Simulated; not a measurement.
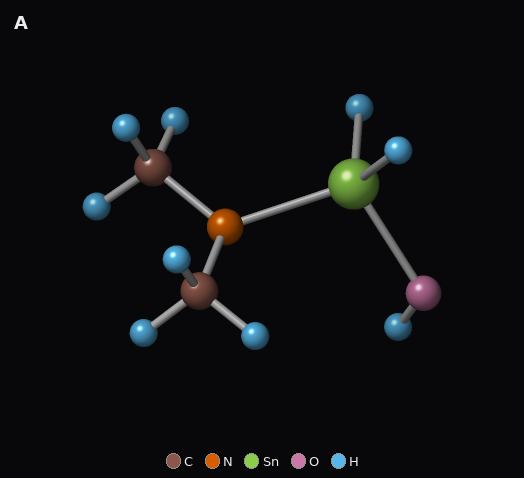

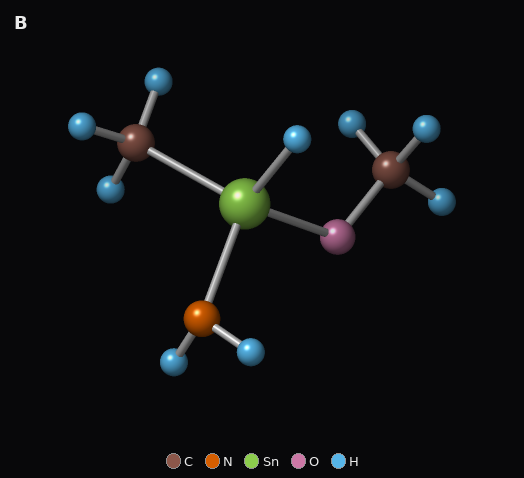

2 stationary structures of one formula. Geometries: PBE0-D4/def2-TZVP. Electronic energies: B2PLYP (frozen core)/def2-TZVPP, without zero-point energy. No frequency run is at hand to confirm each as a minimum. Each is one conformer, not always the lowest.

**How are they related?**

They are constitutional isomers of C2H9NOSn: A `C[N](C)[SnH2][OH]`, B `C[O][Sn@@H]([CH3])[NH2]`.

**Which structure is the most stable?**

B is lowest; A lies 12.1 kcal/mol above it.

Give E(B) − E(A) in kcal/mol at these levels too: PBE0-D4/def2-TZVPP; B3LYP-D4/def2-TZVPP; ωB97M-V/def2-TZVPP; ωB97X-V/def2-TZVPP; B2PLYP (frozen core)/def2-TZVPP; CCSD(T)/CBS (MP2 limit from def2-TZVPP and def2-QZVPP plus CCSD(T) − MP2); PBE0-D4/def2-TZVP; RHF-CCSD(T) (frozen core)/def2-TZVPP.

| level | E(B) − E(A) (kcal/mol) |
| --- | --- |
| PBE0-D4/def2-TZVPP | −10.8 |
| B3LYP-D4/def2-TZVPP | −11.3 |
| ωB97M-V/def2-TZVPP | −11.6 |
| ωB97X-V/def2-TZVPP | −11.0 |
| B2PLYP (frozen core)/def2-TZVPP | −12.1 |
| CCSD(T)/CBS (MP2 limit from def2-TZVPP and def2-QZVPP plus CCSD(T) − MP2) | −12.2 |
| PBE0-D4/def2-TZVP | −10.7 |
| RHF-CCSD(T) (frozen core)/def2-TZVPP | −11.7 |

Time and hardware: 14 of the runs behind this (inputs of 14 atoms) took 2.6 to 33 s of wall time each (median 4.2 s), on one NVIDIA H100 GPU, with 2 threads of AMD EPYC 7R13. The hosts and some GPUs were shared, and the program was a development build.
